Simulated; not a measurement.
# CH$_{3}$AlFNO: what the fields show

```yaml
atoms:
  - { symbol: N, position_ang: [0.4077, -0.3524, 0.7998] }
  - { symbol: C, position_ang: [-0.1124, 0.8290, 0.6685] }
  - { symbol: F, position_ang: [-0.1559, 1.7028, 1.6439] }
  - { symbol: O, position_ang: [-0.5919, 1.1335, -0.4532] }
  - { symbol: Al, position_ang: [-0.0767, -0.6242, -1.0703] }
  - { symbol: H, position_ang: [0.8041, -0.6414, 1.6779] }
  - { symbol: H, position_ang: [1.1539, -0.5482, -2.0570] }
  - { symbol: H, position_ang: [-1.3366, -1.5561, -1.2656] }
```

Geometry: PBE0-D4/def2-TZVP.

The calculation used RKS PBE0-D4/def2-TZVPP.

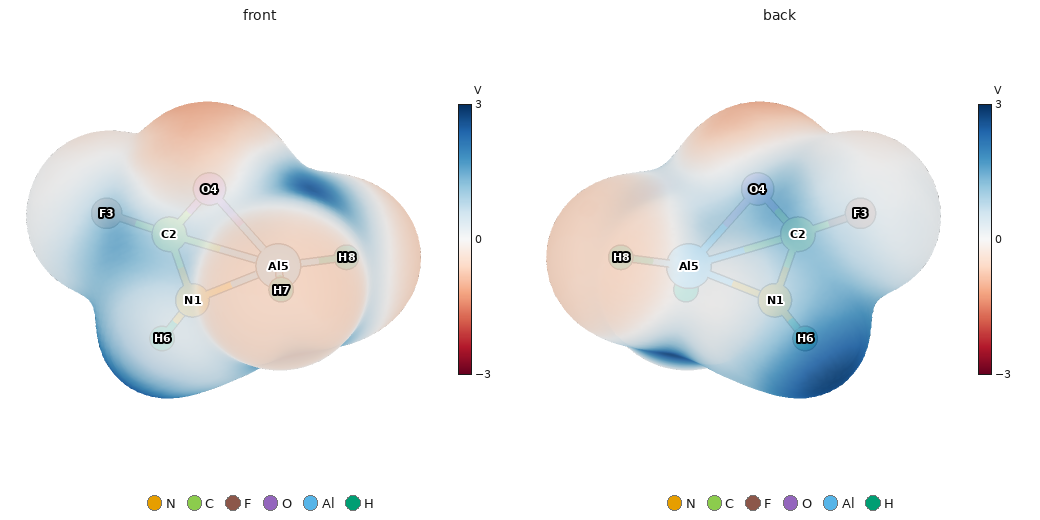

Figure 1. The electrostatic potential painted on the density surface at 0.002 e/bohr³, seen from the front and from behind; red is negative and blue positive.

Which sites attract a positive test charge, and which a negative one?

Answer. A positive charge is drawn to the negative regions and a negative charge to the positive ones. The most negative region (about −1.0 V, or −23 kcal/mol for a unit charge) lies over O4, the most positive (about +2.7 V, or +62 kcal/mol for a unit charge) over Al5 and H6. O4 is a likely acceptor of a hydrogen bond.

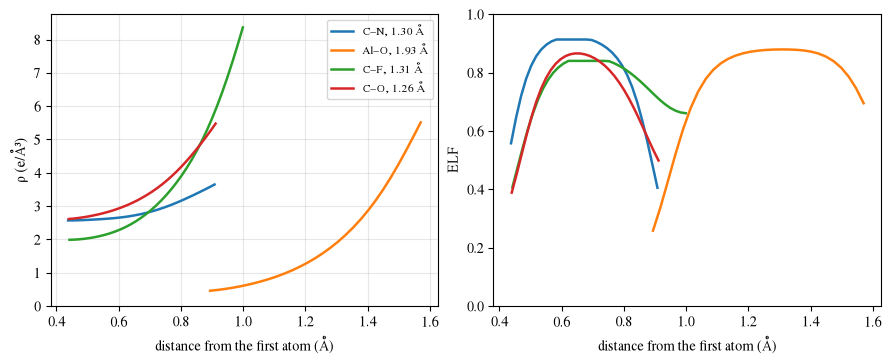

Figure 2. Total electron density and ELF along straight lines between neighbouring atoms. The curves leave out the atomic cores.

Compare the contacts.

Answer. C–N (1.30 Å): the density is about 2.7 e/Å³ at the midpoint; the ELF peaks at about 0.90 between the atoms, as expected for a covalent bond.
Al–O (1.93 Å): the density is about 0.55 e/Å³ at the midpoint; the ELF peaks at about 0.90 in the valence shell of O, 0.6 Å from its nucleus, and is about 0.50 at the midpoint.
C–F (1.31 Å): ρ at the midpoint is about 2.5 e/Å³; the ELF peaks at about 0.85 between the atoms, as expected for a polar covalent bond.
C–O (1.26 Å): the density is about 3 e/Å³ at the midpoint; the ELF peaks at about 0.85 between the atoms (a short, strongly polar bond).

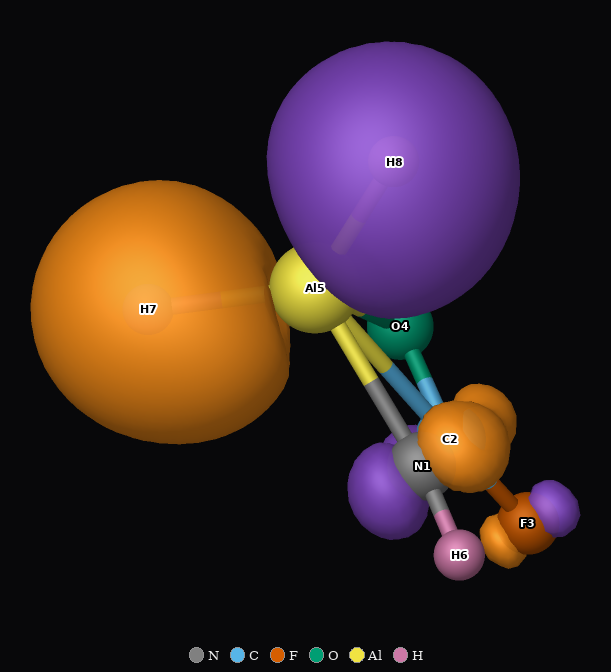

Figure 3. The HOMO at ±0.1 Å⁻³ᐟ² (orange and purple are the two phases), seen at an oblique angle.

Describe this orbital and give its energy.

Answer. By Hirshfeld shares it lies mainly on Al5 (about 35 %), H7 (about 30 %) and H8 (about 30 %). Its energy is −8.21 eV.

The PBE0-D4/def2-TZVPP single point behind this (8 atoms in its input) took 3.8 s (wall time) on 2 threads of Arm Neoverse V1. The command was `dft run in.yaml --threads 2 --pin off --events-out ev --progress --plain --max-ram 4352MiB`. The host was shared, so the time is rough. The program was a development build.
